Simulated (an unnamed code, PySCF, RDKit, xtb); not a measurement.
# Which structure has the formula SiCNCl?, part 2 of 2

Task: start from the formula SiCNCl, draw up candidate structures, narrow them down in stages, and characterise the one that lies lowest at 298.15 K.

xtb, the unnamed code and PySCF; isolated molecules. The steps go on from the part before.

## (13) Frequencies after a tight-binding relaxation (GFN2-xTB)

Input file start.xyz:

```xyz
4
c367
C     -0.643644    -0.373878     1.078730
Cl     2.420612     0.286214    -1.381886
N     -0.094677     0.041625     0.107237
Si     0.392907     0.787588    -1.428731
```

Launch:

```sh
$ xtb start.xyz --gfn 2 --ohess tight
```

The program printed (excerpt; [...] marks lines left out):

```text
* xtb version 6.7.1
[...]
          :  # basis functions                  28          :
[...]
          :  # electrons                        20          :
[...]
          :  Hamiltonian                  GFN2-xTB          :
[...]
          :  net charge                          0          :
          :  unpaired electrons                  0          :
[...]
   *** convergence criteria satisfied after 16 iterations ***
[...]
   *** GEOMETRY OPTIMIZATION CONVERGED AFTER 8 ITERATIONS ***
[...]
   *** convergence criteria satisfied after 3 iterations ***
[...]
         ::                     SUMMARY                     ::
         :::::::::::::::::::::::::::::::::::::::::::::::::::::
         :: total energy             -11.280367016412 Eh    ::
         :: gradient norm              0.000106935194 Eh/a0 ::
         :: HOMO-LUMO gap              2.466886768016 eV    ::
         ::.................................................::
         :: SCC energy               -11.381925174289 Eh    ::
         :: -> isotropic ES            0.003994509057 Eh    ::
         :: -> anisotropic ES         -0.004870748828 Eh    ::
         :: -> anisotropic XC          0.001460010405 Eh    ::
         :: -> dispersion             -0.003024685353 Eh    ::
         :: repulsion energy           0.101558157877 Eh    ::
         :: add. restraining           0.000000000000 Eh    ::
         :: total charge               0.000000000000 e     ::
         :::::::::::::::::::::::::::::::::::::::::::::::::::::
[...]
        10        2.0000           -0.3825203             -10.4089 (HOMO)
        11                         -0.2918638              -7.9420 (LUMO)
[...]
     #   Z          covCN         q      C6AA      α(0)
     1   6 C        0.919    -0.117    39.225    10.486
     2  17 Cl       0.805    -0.251   107.008    15.825
     3   7 N        1.732    -0.102    23.925     7.237
     4  14 Si       1.630     0.470   182.389    28.726
[...]
molecular dipole:
                 x           y           z       tot (Debye)
 q only:       -0.622       0.635      -0.874
   full:        0.390       0.360      -0.807       2.454
molecular quadrupole (traceless):
[...]
          | TOTAL ENERGY              -11.280367016478 Eh   |
          | TOTAL ENTHALPY            -11.265766494435 Eh   |
          | TOTAL FREE ENERGY         -11.300511048545 Eh   |
          | GRADIENT NORM               0.000109350139 Eh/α |
[...]
```

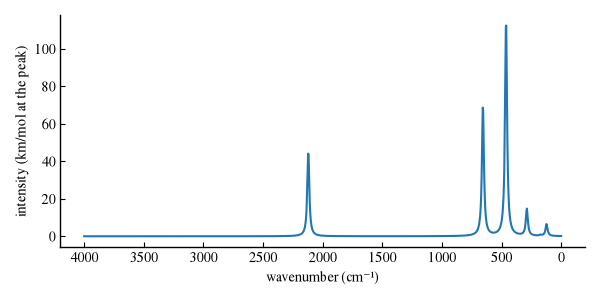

Harmonic infrared spectrum, unscaled, lines broadened by 10 cm⁻¹.

## (14) Electronic excitations (TD-CAM-B3LYP/def2-SVPD)

An in-house driver calls PySCF's response routines at TD-CAM-B3LYP/def2-SVPD; it has no typed input.

The program printed:

```text
coarse grid: 5400 points
cycle   1  E = -842.0840507690  dE =  2.192e-01  |g| = 3.496e-01  |ddm| = 2.472e+00
cycle   2  E = -842.0910792953  dE = -7.029e-03  |g| = 3.453e-01  |ddm| = 9.277e-01
cycle   3  E = -842.1222126850  dE = -3.113e-02  |g| = 4.798e-02  |ddm| = 4.025e-01
cycle   4  E = -842.1225026600  dE = -2.900e-04  |g| = 3.446e-02  |ddm| = 6.985e-02
cycle   5  E = -842.1227874179  dE = -2.848e-04  |g| = 3.333e-03  |ddm| = 3.095e-02
cycle   6  E = -842.1227914036  dE = -3.986e-06  |g| = 1.159e-03  |ddm| = 6.892e-03
final grid: 45872 points
cycle   7  E = -842.2207517153  dE = -4.785e-06  |g| = 8.848e-04  |ddm| = 1.672e-02
cycle   8  E = -842.2207517603  dE = -4.497e-08  |g| = 7.854e-04  |ddm| = 1.916e-03
cycle   9  E = -842.2207519091  dE = -1.488e-07  |g| = 2.065e-04  |ddm| = 9.259e-04
cycle  10  E = -842.2207519171  dE = -7.980e-09  |g| = 7.982e-05  |ddm| = 1.965e-04
cycle  11  E = -842.2207519187  dE = -1.670e-09  |g| = 1.148e-05  |ddm| = 8.807e-05
cycle  12  E = -842.2207519188  dE = -5.411e-11  |g| = 3.251e-06  |ddm| = 2.234e-05
converged SCF energy = -842.2207519188

Static polarisability (au): isotropic 58.328, principal 44.922 55.165 74.895

Singlet excitations
state   eV       nm        f      main configurations
  1   3.7945    326.7   0.03982   H->L 0.99
  2   5.0783    244.1   0.00009   H-1->L 0.60, H-2->L 0.37
  3   5.5865    221.9   0.00487   H-2->L 0.60, H-1->L 0.35
  4   5.8904    210.5   0.00493   H-3->L 0.77, H->L+1 0.19
  5   6.5907    188.1   0.29314   H->L+1 0.69, H-3->L 0.16
  6   6.6371    186.8   0.00824   H-5->L 0.89
  7   6.9665    178.0   0.02429   H-4->L 0.78
  8   7.5050    165.2   0.13095   H-1->L+1 0.44, H->L+2 0.27

Triplet excitations (Tamm-Dancoff, eV): 2.2867 4.2982 5.0163
```

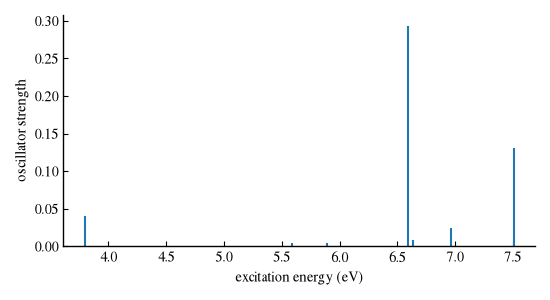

Vertical excitations as sticks.

The roots found:

| excited state | energy (eV) | strength |
| --- | --- | --- |
| 1 | 3.795 | 0.0398 |
| 2 | 5.078 | 0.0001 |
| 3 | 5.587 | 0.0049 |
| 4 | 5.890 | 0.0049 |
| 5 | 6.591 | 0.2931 |
| 6 | 6.637 | 0.0082 |
| 7 | 6.966 | 0.0243 |
| 8 | 7.505 | 0.1310 |

## (15) NMR shieldings (GIAO PBE0/pcSseg-1)

An in-house driver calls PySCF's response routines at GIAO PBE0/pcSseg-1; it has no typed input.

The program printed:

```text
coarse grid: 5400 points
cycle   1  E = -842.0592375159  dE =  2.898e-01  |g| = 3.550e-01  |ddm| = 2.061e+00
cycle   2  E = -842.0334126190  dE =  2.582e-02  |g| = 4.788e-01  |ddm| = 8.559e-01
cycle   3  E = -842.0951649122  dE = -6.175e-02  |g| = 3.641e-02  |ddm| = 4.810e-01
cycle   4  E = -842.0952430823  dE = -7.817e-05  |g| = 3.178e-02  |ddm| = 5.651e-02
cycle   5  E = -842.0954754250  dE = -2.323e-04  |g| = 9.220e-03  |ddm| = 2.549e-02
cycle   6  E = -842.0954925155  dE = -1.709e-05  |g| = 2.014e-03  |ddm| = 7.669e-03
cycle   7  E = -842.0954935994  dE = -1.084e-06  |g| = 2.591e-04  |ddm| = 2.134e-03
final grid: 45872 points
cycle   8  E = -842.1162712849  dE = -1.110e-05  |g| = 3.568e-03  |ddm| = 1.088e-02
cycle   9  E = -842.1162712180  dE =  6.683e-08  |g| = 3.108e-03  |ddm| = 5.099e-03
cycle  10  E = -842.1162733760  dE = -2.158e-06  |g| = 8.077e-04  |ddm| = 2.748e-03
cycle  11  E = -842.1162734746  dE = -9.854e-08  |g| = 3.552e-04  |ddm| = 6.092e-04
cycle  12  E = -842.1162735046  dE = -3.003e-08  |g| = 2.695e-05  |ddm| = 2.534e-04
cycle  13  E = -842.1162735047  dE = -1.572e-10  |g| = 1.007e-05  |ddm| = 3.654e-05
converged SCF energy = -842.1162735047

GIAO shielding tensors (ppm)
atom      isotropic    diamagn.    paramagn.     s11        s22        s33       span
  0 C      -52.180     256.602    -308.782   -174.850   -165.817    184.128    358.978
  1 Cl     419.314    1148.200    -728.886   -315.536    775.177    798.302   1113.839
  2 N       -6.210     334.987    -341.196   -193.081   -145.090    319.542    512.623
  3 Si     147.025     874.188    -727.163   -337.766    341.654    437.188    774.954
```

Isotropic shieldings (absolute, not shifts):

| atoms | shielding (ppm) |
| --- | --- |
| C1 | -52.2 |
| Cl2 | 419.3 |
| N3 | -6.2 |
| Si4 | 147.0 |

## (16) The cation at the same geometry (PBE0/def2-TZVPD)

Input file input.yaml:

```yaml
crystal:
  periodic: [false, false, false]
  atoms:
    - symbol: C
      position_ang: [-0.643644, -0.373878, 1.078730]
    - symbol: Cl
      position_ang: [2.420612, 0.286214, -1.381886]
    - symbol: "N"
      position_ang: [-0.094677, 0.041625, 0.107237]
    - symbol: Si
      position_ang: [0.392907, 0.787588, -1.428731]
basis:
  gaussian:
    orbitals: def2-TZVPD
magnetization:
  spin_polarized: true
  initial_magnetization: 1
hamiltonian:
  xc: {name: PBE0}
total_charge: 1
```

Launch:

```sh
$ dft run input.yaml --threads 1 --pin off --max-ram 2610MiB --events-out events.jsonl --progress --plain --runs-dir runs
```

The program printed:

```text
Warning: RAYON_NUM_THREADS=1 ignored (pool sized by the plan → 1); use --threads N
Functional definition: PBE0
  name "PBE0"
  parameter a = 0.25
  parameter kappa = 0.804
  parameter beta = 0.06672455060314922
  exchange = (1 - a)*pbe_x(kappa = kappa, mu = beta*pi^2/3) + a*exact_x
  correlation = pbe_c(beta = beta)
957 factors; their error is unknown
mean field evaluation 1: about -22895.6950 eV, gradient 5.3e1 eV
mean field evaluation 2: about -22826.4550 eV, gradient 1.1e2 eV
mean field evaluation 4: about -22902.5778 eV, gradient 2.8e1 eV
mean field evaluation 8: about -22907.5294 eV, gradient 4.1e-1 eV
mean field evaluation 16: about -22907.5756 eV, gradient 2.7e-3 eV
mean field -22907.57557367 eV, -841.8378750198 hartree, gradient 8.0e-5 eV, S^2 0.761303; 2 other end points of the search recorded, 0 dependent functions left out
reference -22907.57560658 eV, -841.8378762294 hartree; 22, 21 occupied and 141, 142 virtual orbitals, 957 factors
Total energy: -22907.57560658 eV, -841.8378762294 hartree
```

Wall time 27 s (1 thread of AMD EPYC (Zen 3), shared host).

Difference from the parent: 10.31 eV.

## (17) The anion at the same geometry (PBE0/def2-TZVPD)

Edit input.yaml of step 16 so:

```diff
@@ -18,3 +18,5 @@
 hamiltonian:
-  xc: {name: PBE0}
-total_charge: 1
+  xc: pbe0
+scf:
+  lower_state_search: off
+total_charge: -1
```

Launch:

```sh
$ dft run input.yaml --threads 1 --pin off --max-ram 2610MiB --events-out events.jsonl --progress --plain --runs-dir runs
```

The program printed (excerpt; [...] marks lines left out):

```text
Warning: RAYON_NUM_THREADS=1 ignored (pool sized by the plan → 1); use --threads N
Functional definition: PBE0
  name "PBE0"
[...]
957 factors; their error is unknown
[...]
mean field -22919.49188619 eV, -842.2757914280 hartree, gradient 4.7e-6 eV, S^2 0.763841; 0 other end points of the search recorded, 0 dependent functions left out
reference -22919.49192163 eV, -842.2757927303 hartree; 23, 22 occupied and 140, 141 virtual orbitals, 957 factors
Total energy: -22919.49192163 eV, -842.2757927303 hartree
Checks for a lower state left out: stability, starts, cluster_reference, orbital_swaps, neighbouring_geometries, increment
```

Run time: 13 s. Hardware: 1 thread of AMD EPYC (Zen 3), shared host.

Parent less the species with the added electron: 1.61 eV.

## (18) The triplet at the same geometry (PBE0/def2-TZVPD)

Input file input.yaml:

```yaml
crystal:
  periodic: [false, false, false]
  atoms:
    - {symbol: C, position_ang: [-0.643644, -0.373878, 1.078730]}
    - {symbol: Cl, position_ang: [2.420612, 0.286214, -1.381886]}
    - {symbol: N, position_ang: [-0.094677, 0.041625, 0.107237]}
    - {symbol: Si, position_ang: [0.392907, 0.787588, -1.428731]}
basis:
  gaussian: {orbitals: def2-TZVPD}
hamiltonian: {xc: pbe0}
magnetization: {spin_polarized: true, initial_magnetization: 2}
```

Launch:

```sh
$ dft run input.yaml --threads 1 --pin off --max-ram 2610MiB --events-out events.jsonl --progress --plain --runs-dir runs
```

The program printed:

```text
Warning: RAYON_NUM_THREADS=1 ignored (pool sized by the plan → 1); use --threads N
Functional definition: PBE0
  name "PBE0"
  parameter a = 0.25
  parameter kappa = 0.804
  parameter beta = 0.06672455060314922
  exchange = (1 - a)*pbe_x(kappa = kappa, mu = beta*pi^2/3) + a*exact_x
  correlation = pbe_c(beta = beta)
957 factors; their error is unknown
mean field evaluation 1: about -22905.9774 eV, gradient 4.1e1 eV
mean field evaluation 2: about -22820.9781 eV, gradient 1.2e2 eV
mean field evaluation 4: about -22911.9406 eV, gradient 2.5e1 eV
mean field evaluation 8: about -22915.6473 eV, gradient 3.2e-1 eV
mean field evaluation 16: about -22915.6919 eV, gradient 1.9e-3 eV
mean field -22915.69189246 eV, -842.1361442340 hartree, gradient 8.2e-5 eV, S^2 2.006087; 0 other end points of the search recorded, 0 dependent functions left out
reference -22915.69193130 eV, -842.1361456614 hartree; 23, 21 occupied and 140, 142 virtual orbitals, 957 factors
Total energy: -22915.69193130 eV, -842.1361456614 hartree
```

Wall time 19 s (1 thread of AMD EPYC (Zen 3), shared host).

It lies 2.19 eV above the singlet.

## (19) Stability of the closed-shell solution (PBE0/def2-SVP)

Input file calc.py:

```python
from pyscf import gto, dft

mol = gto.Mole()
mol.atom = [
    ('C', (-0.643644, -0.373878, 1.078730)),
    ('Cl', (2.420612, 0.286214, -1.381886)),
    ('N', (-0.094677, 0.041625, 0.107237)),
    ('Si', (0.392907, 0.787588, -1.428731)),
]
mol.spin = 0
mol.basis = 'def2-svp'
mol.max_memory = 1860
mol.verbose = 3
mol.build()

ks = dft.RKS(mol)
ks.xc = 'pbe0'
ks = ks.density_fit(auxbasis='def2-universal-jkfit')
ks.max_cycle = 100
ks.grids.level = 3
ks.kernel()
if not ks.converged:
    ks = ks.newton().run(ks.mo_coeff, ks.mo_occ)

e_final = ks.e_tot
print('E(%s) = %.9f' % ('PBE0', e_final))
mo_i, mo_e, stable_i, stable_e = ks.stability(internal=True, external=True, return_status=True)
print('stable: internal', stable_i, 'external', stable_e)
```

Launch:

```sh
$ OMP_NUM_THREADS=1 python calc.py
```

The program printed:

```text
converged SCF energy = -841.847642441906
E(PBE0) = -841.847642442
<class 'pyscf.df.df_jk.DFRKS'> wavefunction is stable in the internal stability analysis
<class 'pyscf.df.df_jk.DFRKS'> wavefunction is stable in the real -> complex stability analysis
<class 'pyscf.df.df_jk.DFRKS'> wavefunction is stable in the RHF/RKS -> UHF/UKS stability analysis
stable: internal True external True
```

## (20) Results

The summary covers parts 1 to 2.

| quantity | value |
| --- | --- |
| lowest structure found | [C][N][Si][Cl] ‡, singlet, Cs |
| next finalist | N#C[Si]Cl, singlet, 0.7 kcal/mol higher in G |
| share at equilibrium, among the finalists | 77.2 % |
| funnel | 11 starts, 6 minima at GFN2-xTB, 7 screening runs, 3 relaxed, 3 ranked |
| harmonic wavenumbers, lowest and highest (r2SCAN-D4/def2-SVP) | 126 and 2107 cm⁻¹ |
| rotational constants, same geometry | 0.4274, 0.09281, 0.07626 cm⁻¹ |
| dipole moment (PBE0/def2-TZVPD) | 2.20 D |
| HOMO energy (PBE0/def2-TZVPD) | -8.20 eV |
| LUMO energy (PBE0/def2-TZVPD) | -3.46 eV |
| HOMO–LUMO gap (PBE0/def2-TZVPD) | 4.75 eV |
| lowest excitation (TD-CAM-B3LYP/def2-SVPD) | 3.79 eV (f = 0.040) |
| strongest of the states computed, same level | 6.59 eV (f = 0.293) |
| lowest triplet excitation, same level, Tamm-Dancoff | 2.29 eV |
| vertical ionisation energy | 10.31 eV |
| vertical electron affinity | 1.61 eV |
| vertical triplet less singlet | +2.19 eV |

In words: `[C][N][Si][Cl]` ‡ comes out lowest. It came from a random start; the drawn patterns missed it. Its margin of 0.7 kcal/mol is inside the likely error of CCSD(T)/def2-TZVPP with harmonic terms (about 2 kcal/mol), so the order of the first two is not settled. HF/STO-3G, r2SCAN-D4/def2-SVP, r2SCAN-D4/def2-SVP, relaxed and HF/def2-TZVPP already put its bonding pattern lowest among the structures in one piece; MP2/def2-TZVPP favours the singlet N#C[Si]Cl. Lowest found is not proven lowest: the search is finite, and each finalist counts with one conformer.

‡ marks the bonded skeleton alone, with all bonds drawn single: no Lewis structure was assigned that passes a check against the bond lengths.
